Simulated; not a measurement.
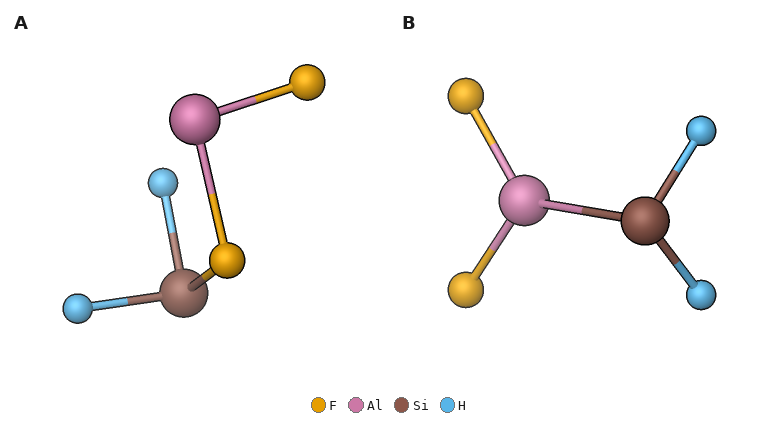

2 stationary structures of one formula. Charge −1, singlet. Geometries: PBE0-D4/def2-TZVPD. Electronic energies: RHF-CCSD(T) (frozen core)/def2-TZVPPD, without zero-point energy. No frequency run is at hand to confirm each as a minimum.

### Which structure is the most stable?

B is lowest (Cs); A lies 1.359 eV above it (C1).

Give E(B) − E(A) in eV at these levels too: B3LYP-D4/def2-TZVPPD; PBE0-D4/def2-TZVPD; r2SCAN-D4/def2-TZVPPD; RHF-CCSD(T) (frozen core)/def2-TZVPPD; PBE-D4/def2-TZVPPD; ωB97M-V/def2-TZVPPD; PBE0-D4/def2-TZVPPD.

```tsv
level	E(B) − E(A) (eV)
B3LYP-D4/def2-TZVPPD	−1.255
PBE0-D4/def2-TZVPD	−1.403
r2SCAN-D4/def2-TZVPPD	−1.476
RHF-CCSD(T) (frozen core)/def2-TZVPPD	−1.359
PBE-D4/def2-TZVPPD	−1.337
ωB97M-V/def2-TZVPPD	−1.173
PBE0-D4/def2-TZVPPD	−1.402
```

Run times: 14 timed runs behind this (inputs of 6 atoms) took 2.4 to 88 s of wall time each (median 5.2 s), on 2 threads of Arm Neoverse V1. The hosts were shared with other jobs. The program was a development build.
